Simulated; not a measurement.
# Pair distributions of 76SiO₂–24K₂O (mol %) glass

A 76SiO₂–24K₂O (mol %) glass at 2.41 g/cm³. The cell comes from a melt at 4000 K, run with the pair potential of Pedone and co-workers (2006) and cooled to 300 K at 25 K/ps. After that cell and atoms were relaxed with PBE, which took the density from 2.46 to 2.41 g/cm³. g(r) compares the number of pairs at each distance with that of a uniform spread of atoms; distances are smeared by 0.07 Å.

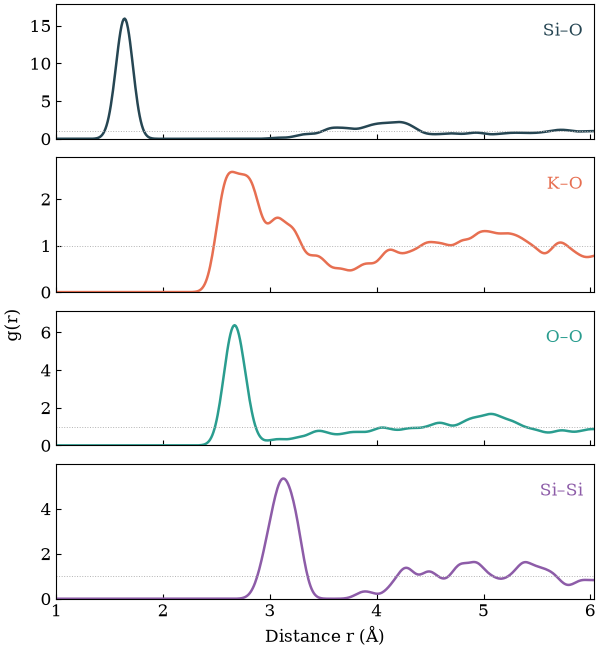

**Whose first peak comes first?** Si–O, at 1.64 Å.

**How many O neighbours has a Si atom, and does the number depend on a cutoff?** The Si–O bonds average 1.64 Å, with a spread of 0.04 Å, and no Si–O pair lies between 1.74 and 3.05 Å, so neighbours can be counted without a choice of cutoff: every Si atom has four.

Values given without a source come from calculations.

Cost of the run (cell relaxation, PBE, K18Si29O67, 114 atoms, k-mesh 1×1×1, cutoff 420 eV): 7.9 min of wall time on 4 threads of Intel Xeon Platinum 8488C (Sapphire Rapids), shared host.
